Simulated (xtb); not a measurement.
## Energy and gradient calculation, with input and output: SiNH₄O (charge −1)

- system: SiNH₄O, charge −1, SMILES N[SiH-]O
- method: GFN2-xTB (xtb 6.7.1)

The geometry comes from this level: GFN2-xTB.

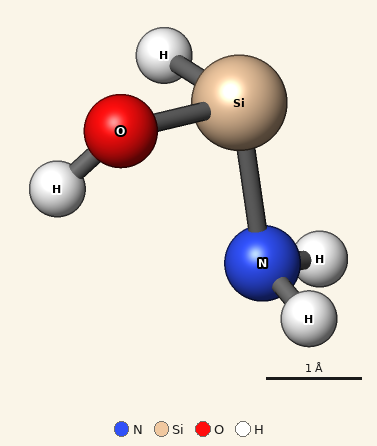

Fig. 1: The structure as given in the input (ball-and-stick view, seen at a tilt). Bond lengths as drawn: H–N 1.02 Å, H–O 0.96 Å, H–Si 1.55 Å, N–Si 1.83 Å and O–Si 1.70 Å.

**Summary**

| quantity | value |
| --- | --- |
| outcome | converged |
| electrons treated | 20 |
| total energy | −10.910586 hartree |
| dispersion energy | −0.004421 hartree |
| basis functions | 22 |
| largest force | 0.015 eV/Å |
| HOMO | −1.39 eV |
| LUMO | 2.66 eV |
| hardware | 1 thread of Intel Xeon (Granite Rapids), 192 GiB of memory available, shared host |
| peak memory | 0.074 GiB |

**Input (input.xyz)**
```
7

N     -0.940250     0.080330    -0.489950
Si     0.408150     0.625000     0.628660
O      1.725490    -0.181570    -0.074880
H     -0.881470     0.565790    -1.381210
H     -1.837290     0.339730    -0.090590
H      0.007340    -0.353090     1.768080
H      1.518040    -1.076200    -0.360110
```

**File xcontrol**
```
$chrg -1
$spin 0
$end
```

Launch command:
```bash
xtb --gfn 2 -I xcontrol --grad -- input.xyz | tee xtb.out
```

**What the program printed**
```
* xtb version 6.7.1
   ID    Z sym.   atoms
    1    7 N      1
    2   14 Si     2
    3    8 O      3
    4    1 H      4-7

           -------------------------------------------------
          |                Calculation Setup                |
           -------------------------------------------------

          program call               : xtb --gfn 2 -I xcontrol --grad -- input.xyz
          coordinate file            : input.xyz
          omp threads                :                     1

           -------------------------------------------------
          |                 G F N 2 - x T B                 |
           -------------------------------------------------

      * Hamiltonian:
        H0-scaling (s, p, d)           1.850000    2.230000    2.230000
        zeta-weighting                 0.500000
      * Dispersion:
        s8                             2.700000
        a1                             0.520000
        a2                             5.000000
        s9                             5.000000
      * Repulsion:
        kExp                           1.500000    1.000000
        rExp                           1.000000
      * Coulomb:
        alpha                          2.000000
        third order                    shell-resolved
        anisotropic                    true
        a3                             3.000000
        a5                             4.000000
        cn-shift                       1.200000
        cn-exp                         4.000000
        max-rad                        5.000000

          ...................................................
          :                      SETUP                      :
          :.................................................:
          :  # basis functions                  22          :
          :  # atomic orbitals                  21          :
          :  # shells                           11          :
          :  # electrons                        20          :
          :  max. iterations                   250          :
          :  Hamiltonian                  GFN2-xTB          :
          :  restarted?                      false          :
          :  GBSA solvation                  false          :
          :  PC potential                    false          :
          :  electronic temp.          300.0000000     K    :
          :  accuracy                    1.0000000          :
          :  -> integral cutoff          0.2500000E+02      :
          :  -> integral neglect         0.1000000E-07      :
          :  -> SCF convergence          0.1000000E-05 Eh   :
          :  -> wf. convergence          0.1000000E-03 e    :
          :  Broyden damping             0.4000000          :
          :  net charge                         -1          :
          :  unpaired electrons                  0          :
          ...................................................

 iter      E             dE          RMSdq      gap      omega  full diag
   1    -10.9331124 -0.109331E+02  0.108E+01    3.55       0.0  T
   2    -10.9768299 -0.437175E-01  0.885E+00    3.97       1.0  T
   3    -10.9799551 -0.312521E-02  0.438E+00    3.99       1.0  T
   4    -10.9810306 -0.107546E-02  0.120E+00    4.08       1.0  T
   5    -10.9811286 -0.979592E-04  0.323E-01    4.07       1.0  T
   6    -10.9811467 -0.180975E-04  0.761E-02    4.05       1.0  T
   7    -10.9811480 -0.133385E-05  0.532E-02    4.05       1.0  T
   8    -10.9811486 -0.632800E-06  0.215E-02    4.05       1.8  T
   9    -10.9811488 -0.140067E-06  0.283E-03    4.05      13.4  T
  10    -10.9811488  0.971223E-10  0.184E-03    4.05      20.5  T
  11    -10.9811488 -0.452503E-08  0.434E-04    4.05      87.2  T
  12    -10.9811488 -0.292566E-11  0.214E-04    4.05     176.6  T

   *** convergence criteria satisfied after 12 iterations ***

         #    Occupation            Energy/Eh            Energy/eV
      -------------------------------------------------------------
         1        2.0000           -0.4578958             -12.4600
       ...           ...                  ...                  ...
         4        2.0000           -0.2940070              -8.0003
         5        2.0000           -0.2865929              -7.7986
         6        2.0000           -0.2124419              -5.7808
         7        2.0000           -0.2017043              -5.4887
         8        2.0000           -0.1813722              -4.9354
         9        2.0000           -0.1505481              -4.0966
        10        2.0000           -0.0509005              -1.3851 (HOMO)
        11                          0.0978750               2.6633 (LUMO)
        12                          0.1145448               3.1169
        13                          0.2393577               6.5133
        14                          0.2810193               7.6469
        15                          0.2952570               8.0344
       ...                                ...                  ...
        21                          0.9190718              25.0092
      -------------------------------------------------------------
                  HL-Gap            0.1487755 Eh            4.0484 eV
             Fermi-level            0.0234873 Eh            0.6391 eV

 SCC (total)                   0 d,  0 h,  0 min,  0.002 sec
 SCC setup                      ...        0 min,  0.000 sec (  2.538%)
 Dispersion                     ...        0 min,  0.000 sec (  0.996%)
 classical contributions        ...        0 min,  0.000 sec (  0.425%)
 integral evaluation            ...        0 min,  0.000 sec ( 17.356%)
 iterations                     ...        0 min,  0.001 sec ( 52.809%)
 molecular gradient             ...        0 min,  0.001 sec ( 23.482%)
 printout                       ...        0 min,  0.000 sec (  2.117%)

         :::::::::::::::::::::::::::::::::::::::::::::::::::::
         ::                     SUMMARY                     ::
         :::::::::::::::::::::::::::::::::::::::::::::::::::::
         :: total energy             -10.910586282737 Eh    ::
         :: gradient norm              0.000552127716 Eh/a0 ::
         :: HOMO-LUMO gap              4.048388427944 eV    ::
         ::.................................................::
         :: SCC energy               -10.981148320959 Eh    ::
         :: -> isotropic ES            0.193808809657 Eh    ::
         :: -> anisotropic ES         -0.016093197832 Eh    ::
         :: -> anisotropic XC         -0.007359589413 Eh    ::
         :: -> dispersion             -0.004421390126 Eh    ::
         :: repulsion energy           0.070562038222 Eh    ::
         :: add. restraining           0.000000000000 Eh    ::
         :: total charge              -1.000000000000 e     ::
         :::::::::::::::::::::::::::::::::::::::::::::::::::::

           -------------------------------------------------
          |                Property Printout                |
           -------------------------------------------------

    * Orbital Energies and Occupations

         #    Occupation            Energy/Eh            Energy/eV
      -------------------------------------------------------------
         1        2.0000           -0.4578958             -12.4600
         2        2.0000           -0.3886620             -10.5760
         3        2.0000           -0.3470490              -9.4437
         4        2.0000           -0.2940070              -8.0003
         5        2.0000           -0.2865929              -7.7986
         6        2.0000           -0.2124419              -5.7808
         7        2.0000           -0.2017043              -5.4887
         8        2.0000           -0.1813722              -4.9354
         9        2.0000           -0.1505481              -4.0966
        10        2.0000           -0.0509005              -1.3851 (HOMO)
        11                          0.0978750               2.6633 (LUMO)
        12                          0.1145448               3.1169
        13                          0.2393577               6.5133
        14                          0.2810193               7.6469
        15                          0.2952570               8.0344
        16                          0.3448101               9.3828
        17                          0.3896465              10.6028
        18                          0.4152598              11.2998
        19                          0.5436458              14.7934
        20                          0.7722828              21.0149
        21                          0.9190718              25.0092
      -------------------------------------------------------------
                  HL-Gap            0.1487755 Eh            4.0484 eV
             Fermi-level            0.0234873 Eh            0.6391 eV

     #   Z          covCN         q      C6AA      α(0)
     1   7 N        2.533    -0.502    33.420     8.585
     2  14 Si       2.461     0.195   190.007    30.144
     3   8 O        1.572    -0.630    25.941     6.873
     4   1 H        0.860     0.030     2.610     2.531
     5   1 H        0.860     0.025     2.676     2.562
     6   1 H        0.877    -0.318    26.104     7.999
     7   1 H        0.809     0.201     1.114     1.657

 Mol. C6AA /au·bohr⁶  :       1122.734459
 Mol. C8AA /au·bohr⁸  :      38415.749134
 Mol. α(0) /au        :         60.351922

Wiberg/Mayer (AO) data.
largest (>0.10) Wiberg bond orders for each atom

 ---------------------------------------------------------------------------
     #   Z sym  total        # sym  WBO       # sym  WBO       # sym  WBO
 ---------------------------------------------------------------------------
     1   7 N    2.900 --     5 H    1.013     4 H    1.010     2 Si   0.819
     2  14 Si   2.561 --     3 O    0.908     6 H    0.841     1 N    0.819
     3   8 O    1.900 --     7 H    0.936     2 Si   0.908
     4   1 H    0.999 --     1 N    1.010
     5   1 H    0.999 --     1 N    1.013
     6   1 H    0.899 --     2 Si   0.841
     7   1 H    0.960 --     3 O    0.936
 ---------------------------------------------------------------------------

Topologies differ in total number of bonds
Writing topology from bond orders to xtbtopo.mol

molecular dipole:
                 x           y           z       tot (Debye)
 q only:       -0.576       0.222      -0.495
   full:       -1.116      -0.937      -1.081       4.613
molecular quadrupole (traceless):
                xx          xy          yy          xz          yz          zz
 q only:       -4.878      -0.387       5.696      -0.930       1.823      -0.819
  q+dip:       -3.677      -3.539       3.675      -1.950      -2.367       0.003
   full:       -1.863      -4.661       0.920      -1.662      -2.313       0.943

           -------------------------------------------------
          | TOTAL ENERGY              -10.910586282737 Eh   |
          | GRADIENT NORM               0.000552127716 Eh/α |
          | HOMO-LUMO GAP               4.048388427944 eV   |
           -------------------------------------------------

------------------------------------------------------------------------
------------------------------------------------------------------------
 total:
 *  cpu-time:     0 d,  0 h,  0 min,  0.008 sec
 * ratio c/w:     1.000 speedup
 SCF:
 *  cpu-time:     0 d,  0 h,  0 min,  0.002 sec
 * ratio c/w:     1.000 speedup
```

**Standard error**
```
normal termination of xtb
```

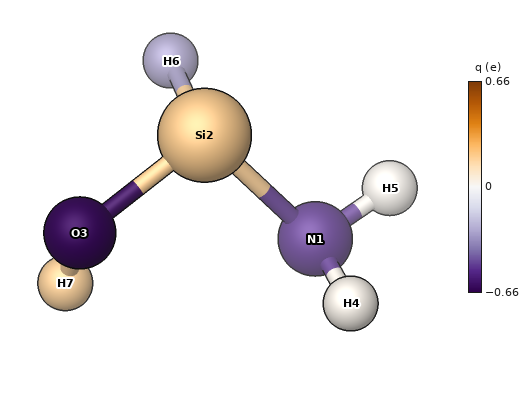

Fig. 2: Mulliken charges, as the colour of each atom (ball-and-stick view, seen at a tilt; atoms are numbered from 1 in the order of the input). By element: N −0.50, Si +0.20, O −0.63 and H −0.32 to +0.20 e.
